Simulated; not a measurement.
# Geometry relaxation, with input and output: SiH2OF

- system: SiH2OF, multiplicity 2, SMILES O[SiH]F
- method: B3LYP/def2-SVP, UKS

The geometry comes from this level: PBE0-D4/def2-TZVP. Figures and captions count atoms from 1; the log counts them from 0 in places.

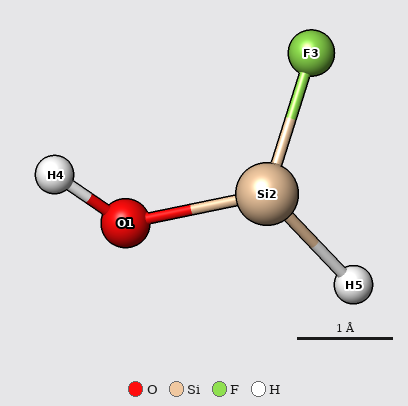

Figure 1. The structure as given in the input (ball-and-stick view, seen on its broad side; atoms are numbered from 1 in the order of the input). Bond lengths as drawn: F–Si 1.60 Å, H–O 0.96 Å, H–Si 1.49 Å and O–Si 1.64 Å.

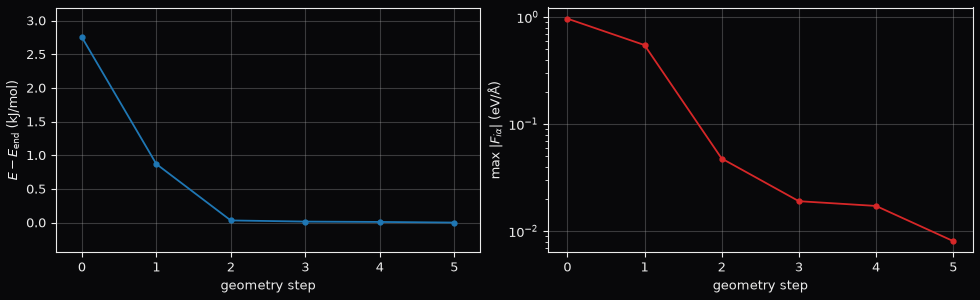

Figure 2. Progress of the relaxation, step by step (the first geometry is step 0 here and step 1 in the log).

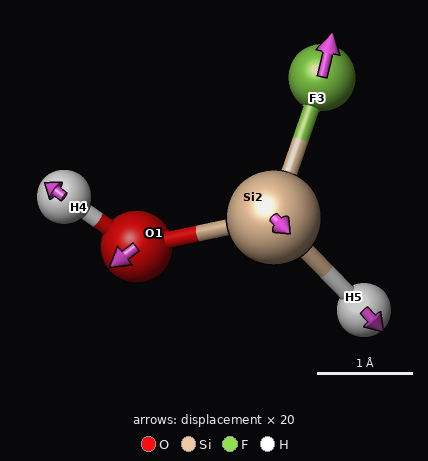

Figure 3. The starting structure with the displacements as pink arrows, magnified 20 times (ball-and-stick view, seen on its broad side). The two geometries are laid on each other by the best rigid fit. Over 5 geometry steps the energy falls by 2.75 kJ/mol. Largest force component: 0.97 eV/Å at the start, 0.0081 eV/Å at the end. The atom that moves furthest after the best rigid fit is F3 (0.025 Å). By element the largest moves are F 0.025 Å, O 0.019 Å, H 0.016 Å, Si 0.014 Å. Among the contacts that change: Si2–F3 1.603 → 1.635 Å, O1–Si2 1.636 → 1.661 Å, Si2–H5 1.490 → 1.497 Å, O1–H4 0.959 → 0.965 Å. (Atoms are counted from 1 in the order of the input.)

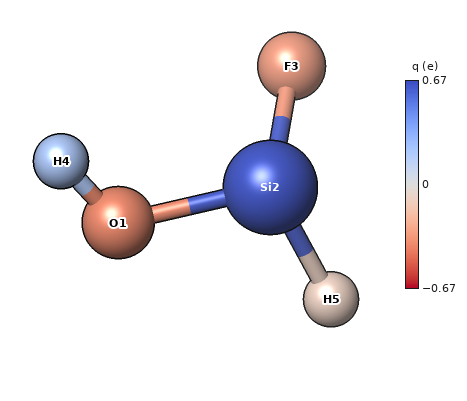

Figure 4. Mulliken charges, as the colour of each atom (ball-and-stick view, seen at a tilt; atoms are numbered from 1 in the order of the input). By element: O −0.38, Si +0.63, F −0.35 and H −0.10 to +0.20 e.

The input that produced these results follows, with the program's output.

## Input file
```yaml
crystal:
  periodic: [false, false, false]
  atoms:
    - {symbol: O, position_ang: [-0.615200, -0.884600, -0.276300]}
    - {symbol: Si, position_ang: [0.283900, 0.245700, 0.493100]}
    - {symbol: F, position_ang: [0.207000, 1.646500, -0.283100]}
    - {symbol: H, position_ang: [-1.564500, -0.765100, -0.338000]}
    - {symbol: H, position_ang: [1.688800, -0.242600, 0.404400]}
basis:
  gaussian: {orbitals: def2-SVP}
magnetization: {spin_polarized: true, initial_magnetization: 1}
hamiltonian: {xc: {name: B3LYP}}
relax: {}
```

Command:
```bash
dft run in.yaml --threads 1 --pin off --max-ram 3480MiB --events-out events.jsonl --progress --plain --runs-dir runs
```

## The program's output
```
The last accepted step is kept in runs//last_step.txt (removed where the run ends without a failure and the disk answers)
Functional definition: B3LYP
  name "B3LYP"
  parameter a0 = 0.2
  parameter ax = 0.72
  parameter ac = 0.81
  exchange = (1 - a0 - ax)*slater_x + ax*b88_x + a0*exact_x
  correlation = (1 - ac)*vwn_rpa_c + ac*lyp_c
558 factors; integrals over basis functions are off by at most 2.8e-4 eV
mean field evaluation 1: about -12664.0774 eV, gradient 4.0e1 eV
mean field evaluation 2: about -12650.2034 eV, gradient 7.2e1 eV
mean field evaluation 4: about -12669.3020 eV, gradient 4.5e0 eV
mean field evaluation 8: about -12669.3661 eV, gradient 2.2e-2 eV
mean field -12669.36613699 eV, -465.5906179297 hartree, gradient 8.1e-5 eV, S^2 0.751495; 0 other end points of the search recorded, 0 dependent functions left out
the calculation of the forces begins
reference -12669.36632141 eV, -465.5906247069 hartree; 17, 16 occupied and 39, 40 virtual orbitals, 558 factors
relax step   1: F+E_penalty+E_count = -12669.36613699 eV  Δ(F+E_penalty+E_count) = +0.000e0 eV  max|allowed force component| = 9.693e-1 eV/Å  Δτ_max = 0.0000 Å  (24 SCF iters, accepted)
these checks for a lower state are left out or cut short: starts, cluster_reference, orbital_swaps, neighbouring_geometries, increment
558 factors; integrals over basis functions are off by at most 2.8e-4 eV
mean field evaluation 16: about -12669.3808 eV, gradient 8.4e-1 eV
mean field -12669.38565882 eV, -465.5913353436 hartree, gradient 3.3e-5 eV, S^2 0.751522; 0 other end points of the search recorded, 0 dependent functions left out
the calculation of the forces begins
reference -12669.38584355 eV, -465.5913421324 hartree; 17, 16 occupied and 39, 40 virtual orbitals, 558 factors
relax step   2: F+E_penalty+E_count = -12669.38565882 eV  Δ(F+E_penalty+E_count) = -1.952e-2 eV  max|allowed force component| = 5.488e-1 eV/Å  Δτ_max = 0.0141 Å  (25 SCF iters, accepted)
these checks for a lower state are left out or cut short: starts, cluster_reference, orbital_swaps, neighbouring_geometries, increment
558 factors; integrals over basis functions are off by at most 2.9e-4 eV
mean field -12669.39434746 eV, -465.5916546452 hartree, gradient 3.6e-5 eV, S^2 0.751587; 0 other end points of the search recorded, 0 dependent functions left out
the calculation of the forces begins
reference -12669.39453180 eV, -465.5916614196 hartree; 17, 16 occupied and 39, 40 virtual orbitals, 558 factors
relax step   3: F+E_penalty+E_count = -12669.39434746 eV  Δ(F+E_penalty+E_count) = -8.689e-3 eV  max|allowed force component| = 4.780e-2 eV/Å  Δτ_max = 0.0153 Å  (25 SCF iters, accepted)
these checks for a lower state are left out or cut short: starts, cluster_reference, orbital_swaps, neighbouring_geometries, increment
558 factors; integrals over basis functions are off by at most 2.9e-4 eV
mean field -12669.39452630 eV, -465.5916612176 hartree, gradient 1.9e-5 eV, S^2 0.751577; 0 other end points of the search recorded, 0 dependent functions left out
the calculation of the forces begins
reference -12669.39471071 eV, -465.5916679945 hartree; 17, 16 occupied and 39, 40 virtual orbitals, 558 factors
relax step   4: F+E_penalty+E_count = -12669.39452630 eV  Δ(F+E_penalty+E_count) = -1.788e-4 eV  max|allowed force component| = 1.909e-2 eV/Å  Δτ_max = 0.0039 Å  (24 SCF iters, accepted)
these checks for a lower state are left out or cut short: starts, cluster_reference, orbital_swaps, neighbouring_geometries, increment
558 factors; integrals over basis functions are off by at most 2.9e-4 eV
mean field evaluation 32: about -12669.3920 eV, gradient 9.3e-2 eV
mean field -12669.39457791 eV, -465.5916631140 hartree, gradient 5.5e-5 eV, S^2 0.751578; 0 other end points of the search recorded, 0 dependent functions left out
the calculation of the forces begins
reference -12669.39476229 eV, -465.5916698900 hartree; 17, 16 occupied and 39, 40 virtual orbitals, 558 factors
relax step   5: F+E_penalty+E_count = -12669.39457791 eV  Δ(F+E_penalty+E_count) = -5.160e-5 eV  max|allowed force component| = 1.723e-2 eV/Å  Δτ_max = 0.0022 Å  (21 SCF iters, accepted)
these checks for a lower state are left out or cut short: starts, cluster_reference, orbital_swaps, neighbouring_geometries, increment
558 factors; integrals over basis functions are off by at most 2.9e-4 eV
mean field -12669.39467412 eV, -465.5916666497 hartree, gradient 3.6e-5 eV, S^2 0.751583; 0 other end points of the search recorded, 0 dependent functions left out
the calculation of the forces begins
reference -12669.39485845 eV, -465.5916734239 hartree; 17, 16 occupied and 39, 40 virtual orbitals, 558 factors
relax step   6: F+E_penalty+E_count = -12669.39467412 eV  Δ(F+E_penalty+E_count) = -9.621e-5 eV  max|allowed force component| = 8.088e-3 eV/Å  Δτ_max = 0.0090 Å  (25 SCF iters, accepted)
558 factors; integrals over basis functions are off by at most 2.9e-4 eV
mean field -12669.39467412 eV, -465.5916666497 hartree, gradient 3.6e-5 eV, S^2 0.751583; 1 other end points of the search recorded, 0 dependent functions left out
the calculation of the forces begins
reference -12669.39485845 eV, -465.5916734239 hartree; 17, 16 occupied and 39, 40 virtual orbitals, 558 factors
Total energy: -12669.39485845 eV, -465.5916734239 hartree
Atom 0 at    -0.623003    -0.901718    -0.274994 Å, force     0.001080    -0.005683    -0.000301 eV/Å
Atom 1 at     0.293456     0.244073     0.503833 Å, force    -0.006622     0.008088    -0.004020 eV/Å
Atom 2 at     0.201472     1.670261    -0.290377 Å, force     0.000694    -0.002669     0.003552 eV/Å
Atom 3 at    -1.575953    -0.764674    -0.345982 Å, force    -0.001482     0.002346     0.000541 eV/Å
Atom 4 at     1.704028    -0.248042     0.407620 Å, force     0.006330    -0.002082     0.000227 eV/Å
Dipole moment:    -0.260332    -0.121297     0.156426 e Å
```

## Trajectory as extended XYZ (Å, eV, eV/Å), 6 frames, from step=1 to step=6
```
5
Properties=species:S:1:pos:R:3:forces:R:3 step=1 energy=-12669.36614
O    -0.6152   -0.8846   -0.2763   -0.1599  -0.5669  -0.3393
Si    0.2839    0.2457    0.4931    0.4350  -0.3545   0.8833
F     0.2070    1.6465   -0.2831   -0.0723   0.9693  -0.5217
H    -1.5645   -0.7651   -0.3380   -0.3328   0.0048  -0.0401
H     1.6888   -0.2426    0.4044    0.1300  -0.0527   0.0178
5
Properties=species:S:1:pos:R:3:forces:R:3 step=2 energy=-12669.38566
O    -0.6207   -0.8897   -0.2797   -0.1564  -0.3069  -0.2091
Si    0.2896    0.2457    0.4920    0.2339  -0.2215   0.5488
F     0.2063    1.6605   -0.2849   -0.0296   0.5372  -0.3116
H    -1.5752   -0.7711   -0.3381   -0.0733   0.0074  -0.0079
H     1.6999   -0.2455    0.4108    0.0253  -0.0163  -0.0203
5
Properties=species:S:1:pos:R:3:forces:R:3 step=3 energy=-12669.39435
O    -0.6225   -0.8962   -0.2787   -0.0427  -0.0315  -0.0165
Si    0.2902    0.2481    0.5040    0.0478  -0.0155  -0.0010
F     0.2106    1.6746   -0.2890   -0.0163   0.0238  -0.0076
H    -1.5787   -0.7775   -0.3425    0.0230   0.0157   0.0071
H     1.7003   -0.2490    0.4063   -0.0118   0.0074   0.0181
5
Properties=species:S:1:pos:R:3:forces:R:3 step=4 energy=-12669.39453
O    -0.6240   -0.8976   -0.2789    0.0111  -0.0191  -0.0108
Si    0.2927    0.2463    0.5015   -0.0061   0.0048   0.0122
F     0.2075    1.6748   -0.2891   -0.0018  -0.0066  -0.0030
H    -1.5792   -0.7748   -0.3423    0.0016   0.0189   0.0063
H     1.7030   -0.2488    0.4090   -0.0047   0.0020  -0.0046
5
Properties=species:S:1:pos:R:3:forces:R:3 step=5 energy=-12669.39458
O    -0.6237   -0.8984   -0.2782    0.0122  -0.0172  -0.0080
Si    0.2928    0.2459    0.5021   -0.0085   0.0085   0.0062
F     0.2064    1.6739   -0.2894   -0.0014  -0.0074   0.0000
H    -1.5784   -0.7728   -0.3430   -0.0029   0.0160   0.0048
H     1.7030   -0.2487    0.4086    0.0007   0.0001  -0.0031
5
Properties=species:S:1:pos:R:3:forces:R:3 step=6 energy=-12669.39467
O    -0.6230   -0.9017   -0.2750    0.0011  -0.0057  -0.0003
Si    0.2935    0.2441    0.5038   -0.0066   0.0081  -0.0040
F     0.2015    1.6703   -0.2904    0.0007  -0.0027   0.0036
H    -1.5760   -0.7647   -0.3460   -0.0015   0.0023   0.0005
H     1.7040   -0.2480    0.4076    0.0063  -0.0021   0.0002
```

## Results in brief

```csv
quantity,value
outcome,converged
total energy,−465.591673 hartree
basis functions,56
largest force,0.011 eV/Å
⟨S²⟩,0.752
SCF solution under orbital rotations,stable
dipole moment,1.57 D
hardware,"1 thread of Arm Neoverse V2, 24 GiB of memory available, shared host"
wall time,11 s
peak memory,0.13 GiB
```
